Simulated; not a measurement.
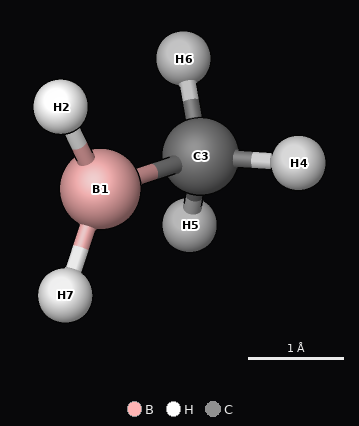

Fig. 1: The input geometry (ball-and-stick view, seen at a tilt; atoms are numbered from 1 in the order of the input). Bond lengths as drawn: B–C 1.60 Å, B–H 1.19 Å and C–H 1.11 Å.

## Geometry relaxation of CH5B

System: CH5B.
Method: RKS PBE0-D4/def2-SVP.

It belongs to a series of runs on one base structure; here: start relaxed. Figures and captions count atoms from 1; the log counts them from 0 in places.

## The input
```yaml
crystal:
  periodic: [false, false, false]
  atoms:
    - { symbol: B, position_ang: [0.0, 0.0, 0.0] }
    - { symbol: H, position_ang: [0.0, 0.0, 1.19] }
    - { symbol: C, position_ang: [1.3856, 0.0, -0.8] }
    - { symbol: H, position_ang: [1.7152, -1.0462, -0.9702] }
    - { symbol: H, position_ang: [1.2491, 0.508, -1.7774] }
    - { symbol: H, position_ang: [2.1552, 0.5381, -0.2082] }
    - { symbol: H, position_ang: [-1.0305, 0.0, -0.595] }
basis:
  gaussian: { orbitals: def2-SVP }
hamiltonian:
  xc: pbe0
  dispersion: d4
relax:
  f_tol: 0.02
  max_steps: 40
```

Hardware: 1 thread of Arm Neoverse V1, 24 GiB of memory available, shared host.

Launched with:
```bash
dft run input.yaml --threads 1 --pin off --max-ram 2048MiB --backend cpu --events-out ev --progress --plain --runs-dir out
```

## Log
```
The last accepted step is kept in [file] (removed where the run ends without a failure and the disk answers)
Engine: dft, aarch64-unknown-linux-gnu
Functional definition: PBE0
  parameter a = 0.25
  parameter kappa = 0.804
  parameter beta = 0.06672455060314922
  exchange = (1 - a)*pbe_x(kappa = kappa, mu = beta*pi^2/3) + a*exact_x
  correlation = pbe_c(beta = beta)
601 factors; integrals over basis functions are off by at most 4.6e-4 eV
mean field evaluation 1: about -1786.8399 eV, gradient 3.7e1 eV
mean field evaluation 2: about -1786.4124 eV, gradient 3.8e1 eV
mean field evaluation 4: about -1790.3050 eV, gradient 5.4e-1 eV
mean field evaluation 8: about -1790.3039 eV, gradient 1.0e-3 eV
mean field -1790.30389022 eV, -65.7924544538 hartree, gradient 1.8e-5 eV, S^2 0.000000; 0 other end points of the search recorded, 0 dependent functions left out
the calculation of the forces begins
reference -1790.30391270 eV, -65.7924552802 hartree; 8, 8 occupied and 45, 45 virtual orbitals, 601 factors
relax step   1: F+E_penalty+E_count = -1790.35391766 eV  Δ(F+E_penalty+E_count) = +0.000e0 eV  max|allowed force component| = 1.263e0 eV/Å  Δτ_max = 0.0000 Å  (20 SCF iters, accepted)
these checks for a lower state are left out or cut short: starts, cluster_reference, orbital_swaps, neighbouring_geometries, increment
601 factors; integrals over basis functions are off by at most 4.9e-4 eV
mean field evaluation 16: about -1790.3617 eV, gradient 1.3e-5 eV
mean field -1790.36169449 eV, -65.7945787217 hartree, gradient 4.1e-5 eV, S^2 0.000000; 0 other end points of the search recorded, 0 dependent functions left out
the calculation of the forces begins
reference -1790.36171704 eV, -65.7945795505 hartree; 8, 8 occupied and 45, 45 virtual orbitals, 601 factors
relax step   2: F+E_penalty+E_count = -1790.41173267 eV  Δ(F+E_penalty+E_count) = -5.782e-2 eV  max|allowed force component| = 5.432e-1 eV/Å  Δτ_max = 0.0456 Å  (22 SCF iters, accepted)
these checks for a lower state are left out or cut short: starts, cluster_reference, orbital_swaps, neighbouring_geometries, increment
601 factors; integrals over basis functions are off by at most 5.0e-4 eV
mean field -1790.37429985 eV, -65.7950419600 hartree, gradient 3.3e-5 eV, S^2 0.000000; 0 other end points of the search recorded, 0 dependent functions left out
the calculation of the forces begins
reference -1790.37432240 eV, -65.7950427890 hartree; 8, 8 occupied and 45, 45 virtual orbitals, 601 factors
relax step   3: F+E_penalty+E_count = -1790.42441724 eV  Δ(F+E_penalty+E_count) = -1.268e-2 eV  max|allowed force component| = 2.422e-1 eV/Å  Δτ_max = 0.0463 Å  (22 SCF iters, accepted)
these checks for a lower state are left out or cut short: starts, cluster_reference, orbital_swaps, neighbouring_geometries, increment
601 factors; integrals over basis functions are off by at most 5.0e-4 eV
mean field -1790.37892001 eV, -65.7952117479 hartree, gradient 3.2e-5 eV, S^2 0.000000; 0 other end points of the search recorded, 0 dependent functions left out
the calculation of the forces begins
reference -1790.37894259 eV, -65.7952125777 hartree; 8, 8 occupied and 45, 45 virtual orbitals, 601 factors
relax step   4: F+E_penalty+E_count = -1790.42903340 eV  Δ(F+E_penalty+E_count) = -4.616e-3 eV  max|allowed force component| = 6.551e-2 eV/Å  Δτ_max = 0.0318 Å  (21 SCF iters, accepted)
these checks for a lower state are left out or cut short: starts, cluster_reference, orbital_swaps, neighbouring_geometries, increment
601 factors; integrals over basis functions are off by at most 5.0e-4 eV
mean field evaluation 32: about -1790.3790 eV, gradient 9.4e-6 eV
mean field -1790.37904821 eV, -65.7952164591 hartree, gradient 9.5e-6 eV, S^2 0.000000; 0 other end points of the search recorded, 0 dependent functions left out
the calculation of the forces begins
reference -1790.37907079 eV, -65.7952172890 hartree; 8, 8 occupied and 45, 45 virtual orbitals, 601 factors
relax step   5: F+E_penalty+E_count = -1790.42916649 eV  Δ(F+E_penalty+E_count) = -1.331e-4 eV  max|allowed force component| = 8.595e-3 eV/Å  Δτ_max = 0.0045 Å  (20 SCF iters, accepted)
```

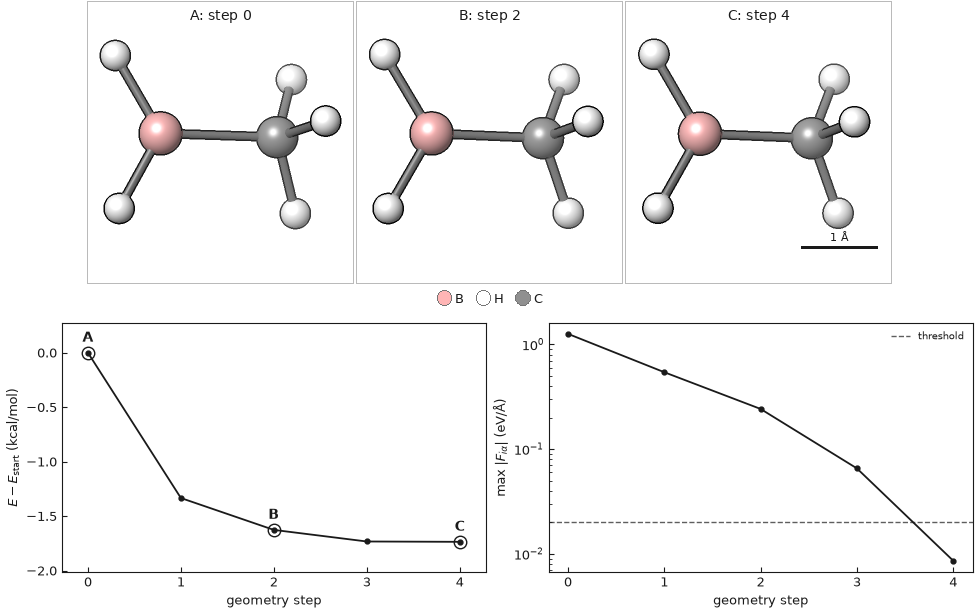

Fig. 2: Frames of the relaxation (ball-and-stick view, seen at a tilt) above the curves, on which the letters mark them (the first geometry is step 0 here and step 1 in the log).

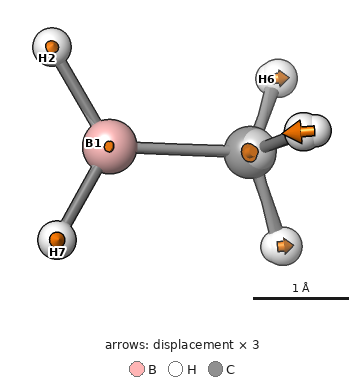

Fig. 3: Start (faint) and end (solid) with the displacements as orange arrows, magnified 3 times (ball-and-stick view, seen at a tilt). The two geometries are laid on each other by the best rigid fit. H4 moves most after the best rigid fit: 0.12 Å. By element the largest moves are H 0.12 Å, C 0.08 Å, B 0.03 Å. Among the contacts that change: B1–C3 1.600 → 1.553 Å, B1–H2 1.190 → 1.212 Å, C3–H5 1.110 → 1.100 Å. Among the angles that change: B1–C3–H4 109.5° → 102.5°, B1–C3–H5 109.5° → 115.4°, B1–C3–H6 109.5° → 115.3°. Over 4 geometry steps the energy falls by 1.74 kcal/mol. Largest force component: 1.3 eV/Å at the start, 0.0086 eV/Å at the end. (Atoms are counted from 1 in the order of the input.)

```
601 factors; integrals over basis functions are off by at most 5.0e-4 eV
mean field -1790.37904821 eV, -65.7952164591 hartree, gradient 9.5e-6 eV, S^2 0.000000; 1 other end points of the search recorded, 0 dependent functions left out
the calculation of the forces begins
reference -1790.37907079 eV, -65.7952172890 hartree; 8, 8 occupied and 45, 45 virtual orbitals, 601 factors
Total energy: -1790.42918908 eV, -65.7970591020 hartree
Atom 0 at     0.020545     0.015370    -0.012231 Å, force    -0.003341    -0.000020     0.002490 eV/Å
Atom 1 at     0.002467    -0.038401     1.198255 Å, force    -0.000156     0.000499    -0.000178 eV/Å
Atom 2 at     1.363947     0.073452    -0.788938 Å, force    -0.001019     0.008595     0.001165 eV/Å
Atom 3 at     1.614273    -1.002636    -0.917974 Å, force     0.003128    -0.006529    -0.002394 eV/Å
Atom 4 at     1.303574     0.491988    -1.803893 Å, force     0.000017    -0.001067    -0.001049 eV/Å
Atom 5 at     2.207293     0.513036    -0.236975 Å, force     0.000631    -0.001322     0.000223 eV/Å
Atom 6 at    -1.037500    -0.052909    -0.599044 Å, force     0.000740    -0.000155    -0.000256 eV/Å
Dipole moment:     0.140249    -0.025275    -0.080386 e Å
```

## Trajectory as extended XYZ (Å, eV, eV/Å), 5 frames, from step=1 to step=5
```
7
Properties=species:S:1:pos:R:3:forces:R:3 step=1 energy=-1790.35392
B     0.0000    0.0000    0.0000    1.2629  -0.1227  -0.7210
H     0.0000    0.0000    1.1900   -0.0855  -0.0261   0.5185
C     1.3856    0.0000   -0.8000   -0.8931   0.6424   0.4790
H     1.7152   -1.0462   -0.9702   -0.0085   0.2005   0.0088
H     1.2491    0.5080   -1.7774    0.2265  -0.3290   0.1462
H     2.1552    0.5381   -0.2082   -0.0083  -0.3389  -0.2486
H    -1.0305    0.0000   -0.5950   -0.4940  -0.0261  -0.1829
7
Properties=species:S:1:pos:R:3:forces:R:3 step=2 energy=-1790.41173
B     0.0068    0.0113   -0.0042    0.5432  -0.1388  -0.3176
H    -0.0064   -0.0208    1.2011   -0.0253   0.0082   0.1348
C     1.3718    0.0303   -0.7936   -0.3771   0.4688   0.2014
H     1.6835   -1.0190   -0.9518   -0.0286  -0.0631   0.0216
H     1.2817    0.4948   -1.7921    0.0603  -0.1397   0.0928
H     2.1820    0.5241   -0.2272   -0.0405  -0.1433  -0.0912
H    -1.0448   -0.0208   -0.5932   -0.1318   0.0080  -0.0418
7
Properties=species:S:1:pos:R:3:forces:R:3 step=3 energy=-1790.42442
B     0.0220   -0.0049   -0.0139   -0.1684   0.2422   0.1014
H     0.0014   -0.0278    1.1985    0.0050  -0.0934  -0.0199
C     1.3610    0.0590   -0.7880    0.1595   0.0448  -0.0960
H     1.6458   -1.0042   -0.9295    0.0010  -0.0619  -0.0008
H     1.2923    0.4887   -1.7989    0.0007  -0.0179   0.0198
H     2.1934    0.5173   -0.2321   -0.0210  -0.0191  -0.0090
H    -1.0412   -0.0282   -0.5971    0.0232  -0.0947   0.0044
7
Properties=species:S:1:pos:R:3:forces:R:3 step=4 energy=-1790.42903
B     0.0194    0.0150   -0.0119    0.0490   0.0118  -0.0284
H     0.0030   -0.0421    1.1979   -0.0024  -0.0023   0.0116
C     1.3641    0.0744   -0.7897   -0.0655  -0.0515   0.0404
H     1.6172   -1.0016   -0.9159   -0.0030  -0.0064   0.0005
H     1.3037    0.4887   -1.8048   -0.0012   0.0263  -0.0399
H     2.2057    0.5141   -0.2379    0.0336   0.0264   0.0198
H    -1.0385   -0.0486   -0.5985   -0.0104  -0.0041  -0.0041
7
Properties=species:S:1:pos:R:3:forces:R:3 step=5 energy=-1790.42917
B     0.0205    0.0154   -0.0122   -0.0033   0.0000   0.0025
H     0.0025   -0.0384    1.1983   -0.0002   0.0005  -0.0002
C     1.3639    0.0735   -0.7889   -0.0010   0.0086   0.0012
H     1.6143   -1.0026   -0.9180    0.0031  -0.0065  -0.0024
H     1.3036    0.4920   -1.8039    0.0000  -0.0011  -0.0010
H     2.2073    0.5130   -0.2370    0.0006  -0.0013   0.0002
H    -1.0375   -0.0529   -0.5990    0.0007  -0.0002  -0.0003
```

## Results in brief

- outcome: converged
- total energy: −1790.4292 eV
- mean-field energy: −1790.3791 eV
- largest force (length of the vector) at the end: 0.009 eV/Å
- wall time: 6.3 s
- peak memory: 0.1 GiB
